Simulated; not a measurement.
## Run report: C4H9ClO (charge +1), single-point calculation

System: C4H9ClO (2-chloroethyl ethyl ether), charge +1, multiplicity 2.
Method: BLYP/6-31G*, UKS.

The geometry is that of the parent species in another charge or spin state. The geometry comes from this level: PBE0-D4/def2-TZVP.

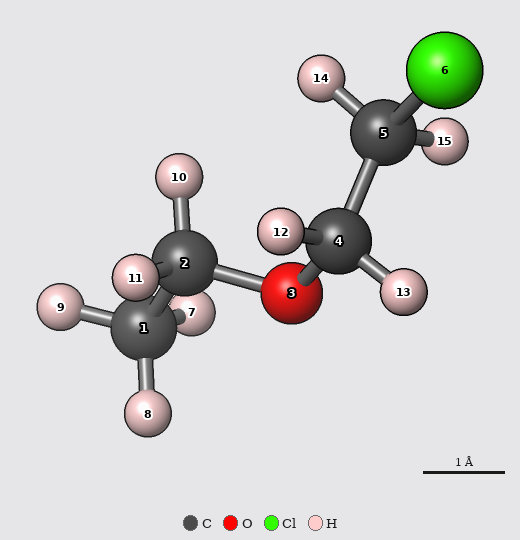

Fig. 1: The structure (ball-and-stick view, seen at a tilt; atoms are numbered from 1 in the order of the input). Bond lengths as drawn: C–C 1.51 to 1.52 Å, C–Cl 1.78 Å, C–H 1.09 to 1.10 Å and C–O 1.40 to 1.41 Å.

## Input file
```yaml
crystal:
  periodic: [false, false, false]
  atoms:
    - {symbol: C, position_ang: [0.446910, -2.343120, -0.072080]}
    - {symbol: C, position_ang: [0.664010, -0.853380, -0.015630]}
    - {symbol: O, position_ang: [-0.448870, -0.216840, -0.605540]}
    - {symbol: C, position_ang: [-0.352230, 1.181190, -0.659050]}
    - {symbol: C, position_ang: [-0.804940, 1.814990, 0.643150]}
    - {symbol: Cl, position_ang: [-0.701940, 3.587860, 0.523300]}
    - {symbol: H, position_ang: [-0.452990, -2.621690, 0.479450]}
    - {symbol: H, position_ang: [0.331820, -2.674280, -1.105750]}
    - {symbol: H, position_ang: [1.298130, -2.867000, 0.367880]}
    - {symbol: H, position_ang: [0.793480, -0.528730, 1.026570]}
    - {symbol: H, position_ang: [1.577870, -0.572640, -0.559900]}
    - {symbol: H, position_ang: [0.671920, 1.501350, -0.892950]}
    - {symbol: H, position_ang: [-1.001940, 1.520450, -1.469010]}
    - {symbol: H, position_ang: [-0.179950, 1.514470, 1.482950]}
    - {symbol: H, position_ang: [-1.841280, 1.557350, 0.856610]}
basis:
  gaussian:
    orbitals: 6-31G_st_-spherical.json
accuracy: high
magnetization:
  spin_polarized: true
  initial_magnetization: 1
output:
  orbitals: {seedname: orbitals}
hamiltonian:
  xc: {name: BLYP}
total_charge: 1
```

Run as:
```bash
dft run molecule.yaml --threads 1 --pin off --max-ram 3480MiB --events-out events.jsonl --progress --plain --runs-dir runs
```

## Output
```
Functional definition: BLYP
  name "BLYP"
  parameter beta = 0.0042
  parameter a = 0.04918
  parameter b = 0.132
  parameter c = 0.2533
  parameter d = 0.349
  exchange = b88_x(beta = beta)
  correlation = lyp_c(a = a, b = b, c = c, d = d)
2656 factors; integrals over basis functions are off by at most 7.3e-9 eV
mean field evaluation 1: about -18826.9533 eV, gradient 6.8e1 eV
mean field evaluation 2: about -18670.0486 eV, gradient 1.7e2 eV
mean field evaluation 4: about -18847.2641 eV, gradient 3.1e1 eV
mean field evaluation 8: about -18851.4471 eV, gradient 1.3e0 eV
mean field evaluation 16: about -18851.4467 eV, gradient 1.5e-3 eV
mean field evaluation 32: about -18847.3414 eV, gradient 1.6e1 eV
mean field evaluation 64: about -18850.0119 eV, gradient 1.5e1 eV
mean field -18851.44674409 eV, -692.7778898758 hartree, gradient 4.3e-8 eV, S^2 0.751489; 6 other end points of the search recorded, 0 dependent functions left out
reference -18851.44679965 eV, -692.7778919176 hartree; 29, 28 occupied and 77, 78 virtual orbitals, 2656 factors
Total energy: -18851.44679965 eV, -692.7778919176 hartree
```

## Summary

| quantity | value |
| --- | --- |
| outcome | converged |
| total energy | −692.777892 hartree |
| basis functions | 106 |
| ⟨S²⟩ | 0.751 |
| SCF solution under orbital rotations | stable |
| HOMO (either spin) | −12.18 eV |
| LUMO (either spin) | −11.88 eV |
| hardware | 1 thread of Arm Neoverse V2, 24 GiB of memory available, shared host |
| wall time | 25 s |
| peak memory | 0.44 GiB |
